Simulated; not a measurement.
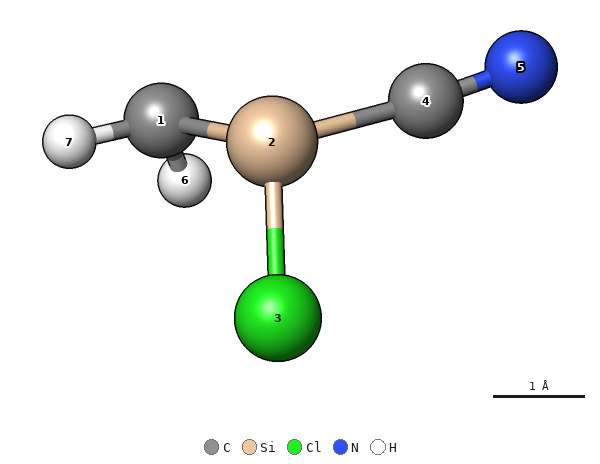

*The input geometry (ball-and-stick view, seen at a tilt; atoms are numbered from 1 in the order of the input).*

Bond lengths as drawn: Cl–Si 2.05 Å, C–H 1.09 Å, C–N 1.15 Å and C–Si 1.84 to 1.86 Å.

**Run report: C2H2ClNSi, geometry relaxation**

System: C2H2ClNSi.
Method: wB97X-V/def2-SVP, RKS.

Figures and captions count atoms from 1; the log counts them from 0 in places.

## Input
```yaml
crystal:
  periodic: [false, false, false]
  atoms:
    - {symbol: C, position_ang: [-0.710900, -0.544800, 0.782600]}
    - {symbol: Si, position_ang: [0.598800, 0.648200, 0.225400]}
    - {symbol: Cl, position_ang: [2.483200, -0.092800, 0.512800]}
    - {symbol: C, position_ang: [0.405700, 0.989300, -1.574400]}
    - {symbol: "N", position_ang: [0.241700, 1.298400, -2.674300]}
    - {symbol: H, position_ang: [-0.600600, -1.491500, 0.246800]}
    - {symbol: H, position_ang: [-0.626000, -0.731800, 1.854000]}
basis:
  gaussian:
    orbitals: def2-SVP
hamiltonian:
  xc: {name: wB97X-V}
relax: {}
```

Machine: 1 thread of Arm Neoverse V1, 24 GiB of memory available, shared host.

Run as:
```bash
dft run molecule.yaml --threads 1 --pin off --max-ram 3480MiB --events-out events.jsonl --progress --plain --runs-dir runs
```

## Output
```
The last accepted step is kept in runs//last_step.txt (removed where the run ends without a failure and the disk answers)
Functional definition: wB97X-V
  name "wB97X-V"
  parameter omega = 0.3/bohr
  parameter cx = 0.167
  parameter cx1 = 0.603
  parameter cx2 = 1.194
  parameter css0 = 0.556
  parameter css1 = -0.257
  parameter cos0 = 1.219
  parameter cos1 = -1.850
  parameter b = 6.0
  parameter c = 0.01
  exchange = spin_sum(e_x_unif_sr(omega)*poly(b97_u_x, 1 - cx, cx1, cx2)) + cx*exact_x_sr(omega) + exact_x_lr(omega)
  correlation = spin_sum(e_c_pw_same_spin*poly(b97_u_same, css0, css1))
      + integral(e_c_pw_opposite_spin*poly(b97_u_opposite, cos0, cos1)) + vv10(b, c)
944 factors; integrals over basis functions are off by at most 4.5e-4 eV
302 factors; integrals over basis functions are off by at most 1.4e-6 eV
mean field evaluation 1: about -23971.8123 eV, gradient 5.3e1 eV
mean field evaluation 2: about -23954.7728 eV, gradient 8.6e1 eV
mean field evaluation 4: about -23979.5307 eV, gradient 8.5e0 eV
mean field evaluation 8: about -23979.7574 eV, gradient 8.0e-1 eV
mean field evaluation 16: about -23979.7992 eV, gradient 5.6e-3 eV
mean field -23979.79920192 eV, -881.2413665787 hartree, gradient 6.2e-5 eV, S^2 0.000000; 0 other end points of the search recorded, 0 dependent functions left out
the calculation of the forces begins
reference -23979.79920057 eV, -881.2413665292 hartree; 26, 26 occupied and 62, 62 virtual orbitals, 944 factors
relax step   1: F+E_penalty+E_count = -23979.79920192 eV  Δ(F+E_penalty+E_count) = +0.000e0 eV  max|allowed force component| = 3.548e0 eV/Å  Δτ_max = 0.0000 Å  (36 SCF iters, accepted)
these checks for a lower state are left out or cut short: starts, cluster_reference, orbital_swaps, neighbouring_geometries, increment
944 factors; integrals over basis functions are off by at most 4.3e-4 eV
302 factors; integrals over basis functions are off by at most 1.3e-6 eV
mean field -23980.84589548 eV, -881.2798318576 hartree, gradient 3.0e-5 eV, S^2 0.000000; 0 other end points of the search recorded, 0 dependent functions left out
[... from here on the field's lines of each further geometry are left out, up to the last ...]
relax step   2: F+E_penalty+E_count = -23980.84589548 eV  Δ(F+E_penalty+E_count) = -1.047e0 eV  max|allowed force component| = 2.649e0 eV/Å  Δτ_max = 0.1948 Å  (39 SCF iters, accepted)
relax step   3: F+E_penalty+E_count = -23981.58563393 eV  Δ(F+E_penalty+E_count) = -7.397e-1 eV  max|allowed force component| = 1.869e0 eV/Å  Δτ_max = 0.1977 Å  (37 SCF iters, accepted)
relax step   4: F+E_penalty+E_count = -23982.07808180 eV  Δ(F+E_penalty+E_count) = -4.924e-1 eV  max|allowed force component| = 1.320e0 eV/Å  Δτ_max = 0.1949 Å  (36 SCF iters, accepted)
relax step   5: F+E_penalty+E_count = -23982.37950456 eV  Δ(F+E_penalty+E_count) = -3.014e-1 eV  max|allowed force component| = 1.054e0 eV/Å  Δτ_max = 0.1949 Å  (35 SCF iters, accepted)
relax step   6: F+E_penalty+E_count = -23982.52048325 eV  Δ(F+E_penalty+E_count) = -1.410e-1 eV  max|allowed force component| = 8.816e-1 eV/Å  Δτ_max = 0.2000 Å  (35 SCF iters, accepted)
relax step   7: F+E_penalty+E_count = -23982.58058069 eV  Δ(F+E_penalty+E_count) = -6.010e-2 eV  max|allowed force component| = 1.089e0 eV/Å  Δτ_max = 0.1462 Å  (35 SCF iters, accepted)
relax step   8: F+E_penalty+E_count = -23982.60751016 eV  Δ(F+E_penalty+E_count) = -2.693e-2 eV  max|allowed force component| = 6.894e-1 eV/Å  Δτ_max = 0.0761 Å  (36 SCF iters, accepted)
relax step   9: F+E_penalty+E_count = -23982.61730708 eV  Δ(F+E_penalty+E_count) = -9.797e-3 eV  max|allowed force component| = 8.943e-2 eV/Å  Δτ_max = 0.0298 Å  (35 SCF iters, accepted)
relax step  10: F+E_penalty+E_count = -23982.61797043 eV  Δ(F+E_penalty+E_count) = -6.633e-4 eV  max|allowed force component| = 1.710e-1 eV/Å  Δτ_max = 0.0117 Å  (34 SCF iters, accepted)
relax step  11: F+E_penalty+E_count = -23982.61873215 eV  Δ(F+E_penalty+E_count) = -7.617e-4 eV  max|allowed force component| = 3.134e-2 eV/Å  Δτ_max = 0.0085 Å  (36 SCF iters, accepted)
relax step  12: F+E_penalty+E_count = -23982.61892768 eV  Δ(F+E_penalty+E_count) = -1.955e-4 eV  max|allowed force component| = 1.902e-2 eV/Å  Δτ_max = 0.0122 Å  (35 SCF iters, accepted)
the calculation of the forces begins
reference -23982.61893559 eV, -881.3449898800 hartree; 26, 26 occupied and 62, 62 virtual orbitals, 944 factors
relax step  13: F+E_penalty+E_count = -23982.61893692 eV  Δ(F+E_penalty+E_count) = -9.244e-6 eV  max|allowed force component| = 4.154e-3 eV/Å  Δτ_max = 0.0024 Å  (27 SCF iters, accepted)
```

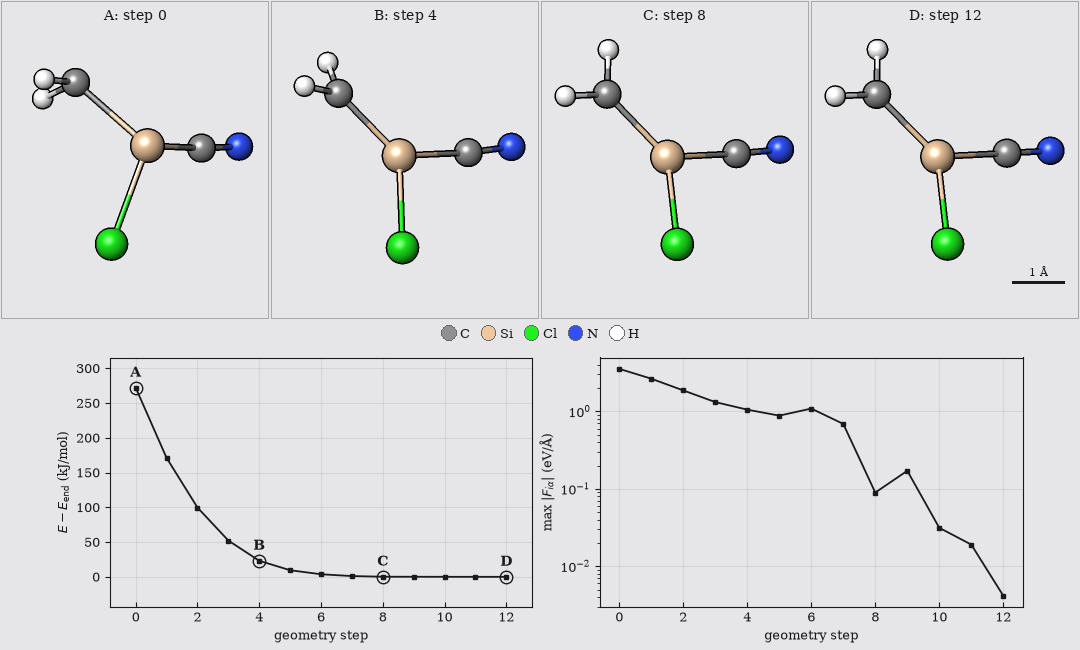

*Frames of the relaxation (ball-and-stick view, seen at a tilt) above the curves, on which the letters mark them (the first geometry is step 0 here and step 1 in the log).*

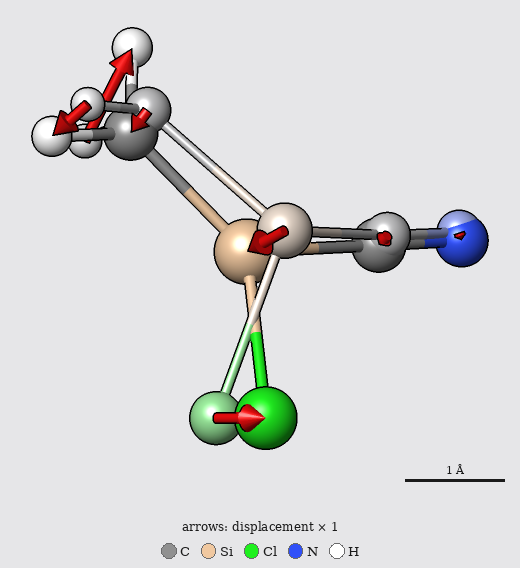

*Start (faint) and end (solid) with the displacements as red arrows, at true length (ball-and-stick view, seen at a tilt). The two geometries are laid on each other by the best rigid fit.*

H6 moves most after the best rigid fit: 1.07 Å. Largest moves by element: H 1.07 Å, Cl 0.66 Å, Si 0.57 Å, C 0.29 Å, N 0.08 Å. Among the contacts that change: C1–Si2 1.857 → 1.686 Å, Si2–Cl3 2.045 → 2.029 Å, C4–N5 1.154 → 1.159 Å. Among the angles that change: C1–Si2–Cl3 112.0° → 127.4°, C1–Si2–C4 109.8° → 122.7°, Si2–C1–H7 110.5° → 123.1°. After 12 geometry steps the energy has fallen by 272.1 kJ/mol. The largest force component goes from 3.5 to 0.0042 eV/Å. (Atoms are counted from 1 in the order of the input.)

```
944 factors; integrals over basis functions are off by at most 8.1e-4 eV
302 factors; integrals over basis functions are off by at most 1.3e-6 eV
mean field -23982.61893692 eV, -881.3449899290 hartree, gradient 2.3e-5 eV, S^2 0.000000; 1 other end points of the search recorded, 0 dependent functions left out
the calculation of the forces begins
reference -23982.61893559 eV, -881.3449898800 hartree; 26, 26 occupied and 62, 62 virtual orbitals, 944 factors
Total energy: -23982.61893559 eV, -881.3449898800 hartree
Atom 0 at    -0.493309    -0.730942     0.824622 Å, force    -0.002586    -0.002818     0.003670 eV/Å
Atom 1 at     0.712191     0.142184     0.033376 Å, force     0.003048     0.002311    -0.002035 eV/Å
Atom 2 at     2.567687     0.587454     0.723397 Å, force    -0.001038    -0.000917     0.001031 eV/Å
Atom 3 at     0.486701     0.842085    -1.651254 Å, force     0.000458    -0.001575     0.003428 eV/Å
Atom 4 at     0.340463     1.281716    -2.713633 Å, force    -0.000896     0.001662    -0.004154 eV/Å
Atom 5 at    -1.455650    -0.897403     0.329833 Å, force     0.000989    -0.000040     0.001000 eV/Å
Atom 6 at    -0.366184    -1.150095     1.826559 Å, force     0.000025     0.001377    -0.002940 eV/Å
Dipole moment:     0.030729    -0.191000     0.432602 e Å
```

## Trajectory as extended XYZ (Å, eV, eV/Å), 13 frames, from step=1 to step=13
```
7
Properties=species:S:1:pos:R:3:forces:R:3 step=1 energy=-23979.79920
C    -0.7109   -0.5448    0.7826    3.4226   1.7982   0.7490
Si    0.5988    0.6482    0.2254   -2.6286  -3.5484  -0.1448
Cl    2.4832   -0.0928    0.5128    0.4130   0.9867   0.4855
C     0.4057    0.9893   -1.5744    0.5714   0.2903   0.6333
N     0.2417    1.2984   -2.6743   -0.1733   0.1355  -0.8218
H    -0.6006   -1.4915    0.2468   -1.4255   0.1861  -1.2489
H    -0.6260   -0.7318    1.8540   -0.1795   0.1515   0.3479
7
Properties=species:S:1:pos:R:3:forces:R:3 step=2 energy=-23980.84589
C    -0.6394   -0.5520    0.8485    2.0496  -0.0297  -0.9635
Si    0.5918    0.5325    0.1744   -1.1933  -2.6489   0.1987
Cl    2.5417    0.0164    0.5700    0.0418   1.0761   0.2387
C     0.4223    0.9792   -1.6041    0.2521   0.2391  -0.0463
N     0.2471    1.3193   -2.6996    0.0060  -0.0448   0.0168
H    -0.7757   -1.4564    0.1688   -1.1532   1.4866   0.3319
H    -0.5959   -0.7641    1.9149   -0.0029  -0.0784   0.2237
7
Properties=species:S:1:pos:R:3:forces:R:3 step=3 energy=-23981.58563
C    -0.5626   -0.5742    0.8630   -0.7026  -1.8686  -0.5667
Si    0.6010    0.3738    0.1356    1.2925  -0.4558  -0.7492
Cl    2.5936    0.1570    0.6058   -0.2636   0.9047   0.1027
C     0.4388    0.9535   -1.6106    0.0556   0.0163  -0.0377
N     0.2511    1.3337   -2.6912    0.0721  -0.0457   0.1583
H    -0.9563   -1.3818    0.1390   -0.4960   1.6762   1.0280
H    -0.5737   -0.7871    1.9312    0.0420  -0.2270   0.0646
7
Properties=species:S:1:pos:R:3:forces:R:3 step=4 energy=-23982.07808
C    -0.5414   -0.6224    0.8720   -0.2371  -0.9583  -1.2344
Si    0.6638    0.2646    0.0782    0.4713  -0.6039   0.1460
Cl    2.6362    0.2965    0.6404   -0.3458   0.5935   0.0099
C     0.4626    0.9283   -1.6259   -0.0065  -0.1225  -0.0946
N     0.2533    1.3457   -2.6880    0.0754  -0.0113   0.1114
H    -1.1289   -1.2931    0.1574   -0.0533   1.3202   1.0322
H    -0.5536   -0.8447    1.9389    0.0960  -0.2177   0.0295
7
Properties=species:S:1:pos:R:3:forces:R:3 step=5 energy=-23982.37951
C    -0.5027   -0.6712    0.8584   -0.9387  -0.8101  -1.0453
Si    0.7059    0.1762    0.0499    0.5776  -0.0843   0.0475
Cl    2.6395    0.4179    0.6715   -0.3236   0.3097  -0.0223
C     0.4764    0.8891   -1.6310   -0.0390  -0.1511  -0.1233
N     0.2596    1.3390   -2.6782    0.0791  -0.0267   0.1291
H    -1.2755   -1.1664    0.1785    0.5425   0.9869   1.0544
H    -0.5113   -0.9097    1.9237    0.1021  -0.2244  -0.0402
7
Properties=species:S:1:pos:R:3:forces:R:3 step=6 energy=-23982.52048
C    -0.5184   -0.6815    0.8653   -0.7888  -0.7363  -0.6037
Si    0.6701    0.1504    0.0123    0.5445  -0.0079   0.2224
Cl    2.5544    0.4927    0.7062   -0.0803   0.1714  -0.0133
C     0.5063    0.8695   -1.6665   -0.2672   0.0839  -0.3491
N     0.3398    1.3427   -2.7142    0.1176  -0.1411   0.2808
H    -1.4015   -1.0620    0.2703    0.6340   0.5610   0.8816
H    -0.3587   -1.0368    1.8994   -0.1598   0.0691  -0.4188
7
Properties=species:S:1:pos:R:3:forces:R:3 step=7 energy=-23982.58058
C    -0.4817   -0.7567    0.8254   -0.9482   0.0565  -0.5636
Si    0.7117    0.1312    0.0178    0.1068  -0.0633   0.1916
Cl    2.5709    0.5699    0.7315   -0.1668  -0.0108  -0.0780
C     0.5054    0.8463   -1.6654   -0.1019  -0.0441   0.0012
N     0.3250    1.3147   -2.7108    0.0588  -0.0399   0.0569
H    -1.4741   -0.9407    0.3077    1.0887   0.1654   0.6410
H    -0.3653   -1.0897    1.8666   -0.0374  -0.0637  -0.2491
7
Properties=species:S:1:pos:R:3:forces:R:3 step=8 energy=-23982.60751
C    -0.4977   -0.7258    0.8097    0.6894   0.0209   0.5737
Si    0.7350    0.1371    0.0470   -0.3066  -0.0415  -0.1988
Cl    2.5778    0.5859    0.7377    0.1727   0.0346   0.0754
C     0.4858    0.8254   -1.6413    0.0312   0.0939  -0.0770
N     0.2974    1.2698   -2.6961    0.0340  -0.0602   0.0901
H    -1.4345   -0.8774    0.2928   -0.4682  -0.1117  -0.1778
H    -0.3717   -1.1399    1.8232   -0.1525   0.0640  -0.2855
7
Properties=species:S:1:pos:R:3:forces:R:3 step=9 energy=-23982.61731
C    -0.4961   -0.7249    0.8228    0.0894   0.0016  -0.0203
Si    0.7216    0.1418    0.0382   -0.0324  -0.0254  -0.0166
Cl    2.5762    0.5888    0.7351   -0.0478  -0.0145  -0.0173
C     0.4936    0.8322   -1.6520   -0.0239   0.0334   0.0458
N     0.3157    1.2771   -2.7074    0.0289  -0.0198  -0.0039
H    -1.4534   -0.8880    0.3132    0.0484  -0.0035   0.0652
H    -0.3658   -1.1518    1.8229   -0.0626   0.0283  -0.0530
7
Properties=species:S:1:pos:R:3:forces:R:3 step=10 energy=-23982.61797
C    -0.4900   -0.7280    0.8216    0.0331   0.0315  -0.0391
Si    0.7197    0.1448    0.0338   -0.0167  -0.0869   0.1710
Cl    2.5743    0.5886    0.7266    0.0037   0.0013  -0.0001
C     0.4890    0.8395   -1.6442   -0.0253   0.0404  -0.1072
N     0.3239    1.2717   -2.7065    0.0064   0.0222  -0.0421
H    -1.4486   -0.8896    0.3198   -0.0283  -0.0009  -0.0231
H    -0.3765   -1.1520    1.8217    0.0271  -0.0076   0.0407
7
Properties=species:S:1:pos:R:3:forces:R:3 step=11 energy=-23982.61873
C    -0.4910   -0.7308    0.8228   -0.0046   0.0139  -0.0122
Si    0.7167    0.1422    0.0341    0.0103  -0.0159   0.0313
Cl    2.5709    0.5865    0.7281    0.0008   0.0012  -0.0017
C     0.4909    0.8400   -1.6502   -0.0280   0.0105  -0.0215
N     0.3269    1.2786   -2.7105    0.0171  -0.0018   0.0010
H    -1.4511   -0.8934    0.3222    0.0008  -0.0061   0.0083
H    -0.3713   -1.1481    1.8264    0.0036  -0.0018  -0.0052
7
Properties=species:S:1:pos:R:3:forces:R:3 step=12 energy=-23982.61893
C    -0.4931   -0.7307    0.8243    0.0158   0.0123  -0.0119
Si    0.7131    0.1425    0.0330   -0.0190  -0.0118   0.0086
Cl    2.5676    0.5864    0.7255    0.0061   0.0026  -0.0003
C     0.4871    0.8422   -1.6516   -0.0008   0.0025  -0.0050
N     0.3383    1.2813   -2.7139    0.0023  -0.0022   0.0058
H    -1.4551   -0.8972    0.3293   -0.0045  -0.0015  -0.0007
H    -0.3659   -1.1495    1.8262    0.0001  -0.0019   0.0035
7
Properties=species:S:1:pos:R:3:forces:R:3 step=13 energy=-23982.61894
C    -0.4933   -0.7309    0.8246   -0.0026  -0.0028   0.0037
Si    0.7122    0.1422    0.0334    0.0030   0.0023  -0.0020
Cl    2.5677    0.5875    0.7234   -0.0010  -0.0009   0.0010
C     0.4867    0.8421   -1.6513    0.0005  -0.0016   0.0034
N     0.3405    1.2817   -2.7136   -0.0009   0.0017  -0.0042
H    -1.4557   -0.8974    0.3298    0.0010   0.0000   0.0010
H    -0.3662   -1.1501    1.8266    0.0000   0.0014  -0.0029
```

## Summary

```csv
quantity,value
outcome,converged
total energy,−881.344990 hartree
basis functions,88
largest force,0.005 eV/Å
SCF solution under orbital rotations,stable
dipole moment,2.28 D
wall time,2.8 min
peak memory,0.25 GiB
```
